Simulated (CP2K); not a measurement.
# PM6 run of C3H8B− (SMILES C=C[BH2-]C)

Aim: the vertical singlet–triplet gap of C3H8B− at PM6, from 2 runs. 

The calculation is run with CP2K 2026.2.

1 further run of the same task is left out (set aside as unsound or not needed).

### Step 1. Starting point

C3H8B− has 12 atoms, charge -1, and is taken as a singlet. SMILES: `C=C[BH2-]C`. The shape is that of a GFN2-xTB optimisation. This is one conformer, not always the lowest.

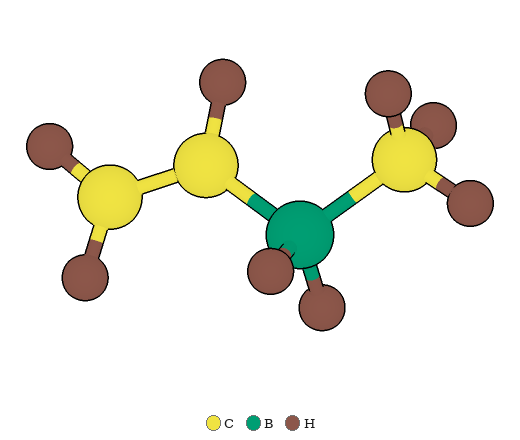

The structure, seen from a chosen angle (carbon yellow, boron teal, hydrogen brown).

### Step 2. Energy and forces at PM6

File qs.inp:

```
&force_eval
 method Quickstep
 &dft
  charge -1
  multiplicity 1
  &qs
   method PM6
   eps_default 1.0E-10
   &se
    &coulomb
     cutoff [angstrom] 50
     rc_range [angstrom] 0
    &end coulomb
    &exchange
     cutoff [angstrom] 50
     rc_range [angstrom] 0
    &end exchange
   &end se
  &end qs
  &poisson
   periodic NONE
   poisson_solver ANALYTIC
  &end poisson
  &scf
   scf_guess ATOMIC
   eps_scf 1.0E-06
   max_scf 80
   added_mos 4
   &diagonalization
    algorithm STANDARD
   &end diagonalization
   &mixing
    method DIRECT_P_MIXING
    alpha 0.4
   &end mixing
  &end scf
  &print
   &moments
    periodic F
    reference COM
    max_moment 1
   &end moments
   &mo ON
    energies T
    occupation_numbers T
    ndigits 6
    &each
     qs_scf 0
    &end each
    add_last NUMERIC
   &end mo
   &hirshfeld OFF
   &end hirshfeld
  &end print
 &end dft
 &subsys
  &cell
   abc [angstrom] 11.2 13.7 10.5
   periodic NONE
  &end cell
  &coord
   C     -0.570830     2.095070     0.151670
   C      0.078030     0.940670     0.203230
   B     -0.447420    -0.513930    -0.284490
   C      0.721080    -1.646660    -0.000860
   H     -0.162860     3.049070     0.496350
   H     -1.574960     2.159290    -0.248660
   H      1.087690     0.991050     0.627150
   H     -1.467580    -0.806990     0.328280
   H     -0.704960    -0.473710    -1.482280
   H      1.651730    -1.423840    -0.533400
   H      0.977690    -1.721520     1.061310
   H      0.412390    -2.648510    -0.318310
  &end coord
  &topology
   &center_coordinates
   &end center_coordinates
  &end topology
 &end subsys
 &print
  &forces ON
  &end forces
 &end print
&end force_eval

&global
 project_name qs
 run_type ENERGY_FORCE
 print_level MEDIUM
&end global
```

On the command line:

```bash
$ OMP_NUM_THREADS=1 cp2k.psmp -i qs.inp > qs.out 2>&1
```

Output:

```text
CP2K| version string:                                       CP2K version 2026.2
[...]
 GLOBAL| Method name                                                        CP2K
[...]
 GLOBAL| Run type                                                   ENERGY_FORCE
[...]
                             - Atoms:                                         12
[...]
                             - Spherical basis functions:                     24
[...]
 Number of electrons:                                                         24
[...]
     1 P_Mix/Diag. 0.40E+00    0.0     0.83716551       -12.7403430524 -1.27E+01
[...]
    16 DIIS/Diag.  0.14E-06    0.0     0.00000039       -19.5619565336 -6.59E-12
  *** SCF run converged in    16 steps ***
  Core-core repulsion energy [eV]:                           1365.02410684235110
  Core Hamiltonian energy [eV]:                              -836.05339206138638
  Two-electron integral energy [eV]:                        -2122.55724600522262
  Electronic energy [eV]:                                   -1897.33201506399769
  Total energy [eV]:                                         -532.30790822164670
  Atomic reference energy [eV]:                               531.30792107865170
  Heat of formation [kcal/mol]:                               -23.06025316938049
[...]
 SE_DIPOLE| Moment [Debye]         -1.89454089      -1.32847660      -1.03779958
 SE_DIPOLE| Derivative [a.u.]       0.00000000       0.00000000       0.00000000
 ENERGY| Total FORCE_EVAL ( QS ) energy [hartree]            -19.561956533621764
 FORCES| Atomic forces [hartree/bohr]
 FORCES|   Atom     x               y               z               |f|
 FORCES|      1 -1.41461931E-02  1.66368873E-02 -2.73878650E-03   2.20091288E-02
 FORCES|      2  5.79303703E-03 -2.44813219E-02 -2.20982922E-03   2.52542619E-02
 FORCES|      3  3.12526562E-03  6.99254059E-03  2.54919861E-03   8.07225635E-03
 FORCES|      4  1.48535127E-03 -1.16751331E-03  4.04855477E-04   1.93216554E-03
 FORCES|      5 -4.90819060E-03 -9.87385297E-03 -3.83342410E-03   1.16738360E-02
 FORCES|      6  3.79762670E-03  2.03790134E-03  1.94308582E-03   4.72764137E-03
 FORCES|      7  1.57780018E-04 -9.29355720E-03 -1.65789372E-03   9.44159476E-03
 FORCES|      8  1.49019920E-02  4.66581180E-03 -7.73516400E-03   1.74261851E-02
 FORCES|      9  4.57931404E-03  1.29376969E-04  1.69016794E-02   1.75115283E-02
 FORCES|     10 -5.96780306E-03  3.44744496E-03  7.46101023E-05   6.89239558E-03
 FORCES|     11 -4.66534746E-03  4.10058433E-03 -3.22014713E-03   6.99639952E-03
 FORCES|     12 -4.15283239E-03  6.80569806E-03 -4.78184740E-04   7.98700217E-03
 FORCES| Sum     8.32667268E-17 -5.82867088E-16  2.63677968E-16
[...]
```

Wall time 1.1 s (1 thread of Intel Xeon Platinum 8259CL at 2.50GHz (Skylake/Cascade Lake), shared host); peak memory 0.19 GiB.

### Step 3. The triplet at the same level

File qs.inp:

```
&GLOBAL
    PROJECT qs
    RUN_TYPE ENERGY_FORCE
    PRINT_LEVEL MEDIUM
&END

&FORCE_EVAL
    METHOD QS
    &DFT
        CHARGE -1
        MULTIPLICITY 3
        SPIN_POLARIZED T
        &QS
            METHOD PM6
            EPS_DEFAULT 1.0E-10
            &SE
                &COULOMB
                    CUTOFF [angstrom] 50
                    RC_RANGE [angstrom] 0
                &END
                &EXCHANGE
                    CUTOFF [angstrom] 50
                    RC_RANGE [angstrom] 0
                &END
            &END
        &END
        # no periodic images
        &POISSON
            PERIODIC NONE
            POISSON_SOLVER ANALYTIC
        &END
        &SCF
            SCF_GUESS ATOMIC
            EPS_SCF 1.0E-06
            MAX_SCF 80
            ADDED_MOS 8
            &DIAGONALIZATION
                ALGORITHM STANDARD
            &END
            &MIXING
                METHOD DIRECT_P_MIXING
                ALPHA 0.4
            &END
        &END
        # extra output
        &PRINT
            &MOMENTS
                PERIODIC F
                REFERENCE COM
                MAX_MOMENT 1
            &END
            &MO ON
                ENERGIES T
                OCCUPATION_NUMBERS T
                NDIGITS 6
                &EACH
                    QS_SCF 0
                &END
                ADD_LAST NUMERIC
            &END
            &HIRSHFELD OFF
            &END
        &END
    &END
    &SUBSYS
        # box in angstrom
        &CELL
            ABC 11.2 13.7 10.5
            PERIODIC NONE
        &END
        &COORD
            C     -0.570830     2.095070     0.151670
            C      0.078030     0.940670     0.203230
            B     -0.447420    -0.513930    -0.284490
            C      0.721080    -1.646660    -0.000860
            H     -0.162860     3.049070     0.496350
            H     -1.574960     2.159290    -0.248660
            H      1.087690     0.991050     0.627150
            H     -1.467580    -0.806990     0.328280
            H     -0.704960    -0.473710    -1.482280
            H      1.651730    -1.423840    -0.533400
            H      0.977690    -1.721520     1.061310
            H      0.412390    -2.648510    -0.318310
        &END
        &TOPOLOGY
            &CENTER_COORDINATES
            &END
        &END
    &END
    # extra output
    &PRINT
        &FORCES ON
        &END
    &END
&END
```

On the command line:

```bash
$ OMP_NUM_THREADS=1 cp2k.psmp -i qs.inp -o qs.out
```

Output:

```text
CP2K| version string:                                       CP2K version 2026.2
[...]
 GLOBAL| Method name                                                        CP2K
[...]
 GLOBAL| Run type                                                   ENERGY_FORCE
[...]
                             - Atoms:                                         12
[...]
                             - Spherical basis functions:                     24
[...]
 Number of electrons:                                                         13
[...]
     1 P_Mix/Diag. 0.40E+00    0.0     0.41853709       -12.7403430524 -1.27E+01
[...]
    18 DIIS/Diag.  0.39E-06    0.0     0.00000083       -19.4629635257 -2.97E-11
  *** SCF run converged in    18 steps ***
  Core-core repulsion energy [eV]:                           1365.02410684235110
  Core Hamiltonian energy [eV]:                              -832.40256993408684
  Two-electron integral energy [eV]:                        -2124.47141678712615
  Electronic energy [eV]:                                   -1894.63827832764991
  Total energy [eV]:                                         -529.61417148529893
  Atomic reference energy [eV]:                               531.30792107865170
  Heat of formation [kcal/mol]:                                39.05879660739084
[...]
 SE_DIPOLE| Moment [Debye]         -1.12413429      -2.48332127      -0.93508090
 SE_DIPOLE| Derivative [a.u.]       0.00000000       0.00000000       0.00000000
 ENERGY| Total FORCE_EVAL ( QS ) energy [hartree]            -19.462963525753175
 FORCES| Atomic forces [hartree/bohr]
 FORCES|   Atom     x               y               z               |f|
 FORCES|      1 -9.00754186E-02  1.41242857E-01 -1.07291143E-02   1.67863753E-01
 FORCES|      2  8.52909991E-02 -1.58929165E-01  5.38338387E-03   1.80449480E-01
 FORCES|      3  5.63857394E-03  1.45914030E-02  5.06894105E-03   1.64437441E-02
 FORCES|      4  1.36176307E-03 -2.59080398E-03  7.27067392E-05   2.92778931E-03
 FORCES|      5 -2.98720098E-03 -7.05233510E-03 -2.53348382E-03   8.06705277E-03
 FORCES|      6  9.38895863E-04  1.85266433E-03  7.41732507E-04   2.20546087E-03
 FORCES|      7 -3.11260855E-03 -1.01797568E-02 -3.14662650E-03   1.11003171E-02
 FORCES|      8  1.39169737E-02  5.36247911E-03 -7.70217191E-03   1.67857615E-02
 FORCES|      9  3.81946389E-03  9.29087227E-04  1.63931821E-02   1.68578743E-02
 FORCES|     10 -6.09599932E-03  3.77728493E-03  1.97177630E-04   7.17411794E-03
 FORCES|     11 -4.71500504E-03  4.46786434E-03 -3.28817961E-03   7.28046767E-03
 FORCES|     12 -3.98043700E-03  6.52842074E-03 -4.57547665E-04   7.65986331E-03
 FORCES| Sum     8.67361738E-16  3.88578059E-16  1.11022302E-16
[...]
```

Wall time 1.1 s (1 thread of Intel Xeon Platinum 8259CL at 2.50GHz (Skylake/Cascade Lake), shared host); peak memory 0.18 GiB.

### Step 4. Summary of results

At PM6:

```
                                          quantity           value
                             singlet: total energy    -19.56196 Eh
                              singlet: HOMO energy        -4.06 eV
                              singlet: LUMO energy         6.89 eV
                            singlet: HOMO–LUMO gap        10.94 eV
singlet: heat of formation at this unrelaxed shape  -23.1 kcal/mol
                 singlet: largest force on an atom      1.299 eV/Å
                             triplet: total energy    -19.46296 Eh
       triplet: HOMO energy (highest over α and β)        -1.91 eV
        triplet: LUMO energy (lowest over α and β)         4.15 eV
triplet: heat of formation at this unrelaxed shape   39.1 kcal/mol
                 triplet: largest force on an atom      9.279 eV/Å
  vertical energy of the triplet above the singlet        2.694 eV
```

What this shows: At this shape the triplet lies 2.69 eV (62 kcal/mol) above the singlet. The largest force (singlet) is 1.30 eV/Å: the shape isn't a stationary point for this species at this level.
